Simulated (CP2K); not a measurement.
**CN− (cyanide): PM3**

What is the vertical singlet–triplet gap of CN− (cyanide) at PM3? 

The results are computed with CP2K 2026.2.

5 further runs of the same task are left out: 1 that didn't finish, 4 set aside as unsound or not needed.

### Step 1. The molecule

The species is CN− (2 atoms), meant as a singlet with charge -1. As SMILES, `[C-]#N`. Geometry: relaxed at PBE0-D4/def2-TZVPD.

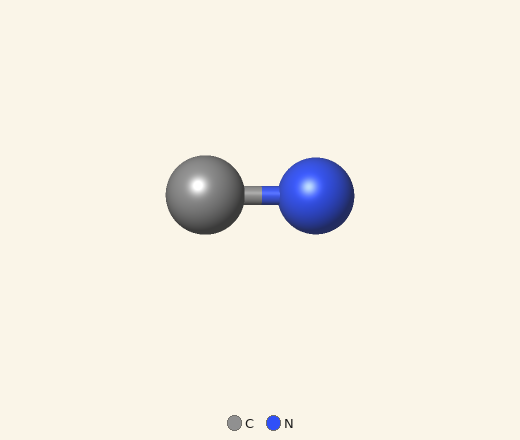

Viewed from a chosen angle; carbon grey, nitrogen blue.

### Step 2. The energy at PM3

molecule.inp reads:

```
&GLOBAL
  PROJECT molecule
  RUN_TYPE ENERGY
  PRINT_LEVEL MEDIUM
&END
&FORCE_EVAL
  METHOD QS
  &DFT
    CHARGE -1
    &QS
      METHOD PM3
      EPS_DEFAULT 1.0E-10
      &SE
        &COULOMB
          CUTOFF [angstrom] 50
          RC_RANGE [angstrom] 0
        &END
        &EXCHANGE
          CUTOFF [angstrom] 50
          RC_RANGE [angstrom] 0
        &END
      &END
    &END
    &POISSON
      PERIODIC NONE
      POISSON_SOLVER ANALYTIC
    &END
    ! SCF settings
    &SCF
      SCF_GUESS ATOMIC
      EPS_SCF 1.0E-07
      MAX_SCF 150
      ADDED_MOS 2
      &DIAGONALIZATION
        ALGORITHM STANDARD
      &END
      &MIXING
        METHOD DIRECT_P_MIXING
        ALPHA 0.4
      &END
    &END
    ! extra output
    &PRINT
      &MOMENTS
        PERIODIC F
        REFERENCE COM
        MAX_MOMENT 1
      &END
      &MO ON
        ENERGIES T
        OCCUPATION_NUMBERS T
        NDIGITS 6
        &EACH
          QS_SCF 0
        &END
        ADD_LAST NUMERIC
      &END
      &HIRSHFELD OFF
      &END
    &END
  &END
  &SUBSYS
    &CELL
      ABC 13 12.3 12.5
      PERIODIC NONE
    &END
    &COORD
      C      0.499700    -0.161700     0.257300
      N     -0.499700     0.161700    -0.257300
    &END
    &TOPOLOGY
      &CENTER_COORDINATES
      &END
    &END
  &END
&END
```

Run with:

```
OMP_NUM_THREADS=1 cp2k.psmp -i molecule.inp > molecule.out 2>&1
```

The log of the run:

```text
CP2K| version string:                                       CP2K version 2026.2
[...]
 GLOBAL| Method name                                                        CP2K
[...]
 GLOBAL| Run type                                                         ENERGY
[...]
                             - Atoms:                                          2
[...]
                             - Spherical basis functions:                      8
[...]
 Number of electrons:                                                         10
[...]
     1 P_Mix/Diag. 0.40E+00    0.0     0.85647560        -8.1880367391 -8.19E+00
[...]
    16 DIIS/Diag.  0.46E-07    0.0     0.00000005       -10.2880809728 -7.11E-14
  *** SCF run converged in    16 steps ***
  Core-core repulsion energy [eV]:                            182.68612906722078
  Core Hamiltonian energy [eV]:                              -477.97101912578535
  Two-electron integral energy [eV]:                           30.66393911962811
  Electronic energy [eV]:                                    -462.63904956597128
  Total energy [eV]:                                         -279.95292049875053
  Atomic reference energy [eV]:                               281.15432707715223
  Heat of formation [kcal/mol]:                                27.70509606185967
[...]
 SE_DIPOLE| Moment [Debye]          0.51616206      -0.16702703       0.26577646
 SE_DIPOLE| Derivative [a.u.]       0.00000000       0.00000000       0.00000000
 ENERGY| Total FORCE_EVAL ( QS ) energy [hartree]            -10.288080972820456
[...]
```

Run time: 0.88 s. Hardware: 1 thread of Intel Xeon Platinum 8488C (Sapphire Rapids), shared host; peak memory 0.18 GiB.

### Step 3. The triplet, same level

gas.inp reads:

```
&GLOBAL
  PROJECT_NAME gas
  RUN_TYPE ENERGY
  PRINT_LEVEL MEDIUM
&END GLOBAL
&FORCE_EVAL
  METHOD QUICKSTEP
  &DFT
    CHARGE -1
    MULTIPLICITY 3
    UKS T
    &QS
      METHOD PM3
      EPS_DEFAULT 1.0E-10
      &SE
        &COULOMB
          CUTOFF [angstrom] 50
          RC_RANGE [angstrom] 0
        &END COULOMB
        &EXCHANGE
          CUTOFF [angstrom] 50
          RC_RANGE [angstrom] 0
        &END EXCHANGE
      &END SE
    &END QS
    &POISSON
      PERIODIC NONE
      POISSON_SOLVER ANALYTIC
    &END POISSON
    &SCF
      SCF_GUESS ATOMIC
      EPS_SCF 1.0E-07
      MAX_SCF 150
      ADDED_MOS 2
      &DIAGONALIZATION
        ALGORITHM STANDARD
      &END DIAGONALIZATION
      &MIXING
        METHOD DIRECT_P_MIXING
        ALPHA 0.4
      &END MIXING
    &END SCF
    &PRINT
      &MOMENTS
        PERIODIC F
        REFERENCE COM
        MAX_MOMENT 1
      &END MOMENTS
      &MO ON
        ENERGIES T
        OCCUPATION_NUMBERS T
        NDIGITS 6
        &EACH
          QS_SCF 0
        &END EACH
        ADD_LAST NUMERIC
      &END MO
      &HIRSHFELD OFF
      &END HIRSHFELD
    &END PRINT
  &END DFT
  &SUBSYS
    &CELL
      ABC 13 12.3 12.5
      PERIODIC NONE
    &END CELL
    &COORD
      C      0.499700    -0.161700     0.257300
      N     -0.499700     0.161700    -0.257300
    &END COORD
    &TOPOLOGY
      &CENTER_COORDINATES
      &END CENTER_COORDINATES
    &END TOPOLOGY
  &END SUBSYS
&END FORCE_EVAL
```

Run with:

```
OMP_NUM_THREADS=1 cp2k.psmp gas.inp > gas.out
```

The log of the run:

```text
CP2K| version string:                                       CP2K version 2026.2
[...]
 GLOBAL| Method name                                                        CP2K
[...]
 GLOBAL| Run type                                                         ENERGY
[...]
                             - Atoms:                                          2
[...]
                             - Spherical basis functions:                      8
[...]
 Number of electrons:                                                          6
[...]
     1 P_Mix/Diag. 0.40E+00    0.0     0.58967049        -8.1880367391 -8.19E+00
[...]
    45 DIIS/Diag.  0.23E-07    0.0     0.00000004       -10.0783989096  7.46E-10
  *** SCF run converged in    45 steps ***
  Core-core repulsion energy [eV]:                            182.68612906722078
  Core Hamiltonian energy [eV]:                              -470.62170397848024
  Two-electron integral energy [eV]:                           27.37678704425644
  Electronic energy [eV]:                                    -456.93331045635210
  Total energy [eV]:                                         -274.24718138913130
  Atomic reference energy [eV]:                               281.15432707715223
  Heat of formation [kcal/mol]:                               159.28257614043085
[...]
 SE_DIPOLE| Moment [Debye]          0.98461028      -0.31861413       0.50698464
 SE_DIPOLE| Derivative [a.u.]       0.00000000       0.00000000       0.00000000
 ENERGY| Total FORCE_EVAL ( QS ) energy [hartree]            -10.078398909618642
[...]
```

It took 0.96 s on 1 thread of Intel Xeon Platinum 8488C (Sapphire Rapids), shared host; peak memory 0.19 GiB.

### Step 4. What came out

Level: PM3.

```
                                        quantity           value
                           singlet: total energy    -10.28808 Eh
                            singlet: HOMO energy        -4.32 eV
                            singlet: LUMO energy         9.39 eV
                          singlet: HOMO–LUMO gap        13.70 eV
                      singlet: heat of formation   27.7 kcal/mol
                           triplet: total energy    -10.07840 Eh
     triplet: HOMO energy (highest over α and β)         0.58 eV
      triplet: LUMO energy (lowest over α and β)         3.73 eV
                      triplet: heat of formation  159.3 kcal/mol
vertical energy of the triplet above the singlet        5.706 eV
```

At this shape the triplet lies 5.71 eV (132 kcal/mol) above the singlet. For an anion a state so high probably lies above electron detachment. The HOMO (triplet) lies at positive energy, 0.58 eV: the electron is unbound at this level or held by a compact basis; values depend on the basis.
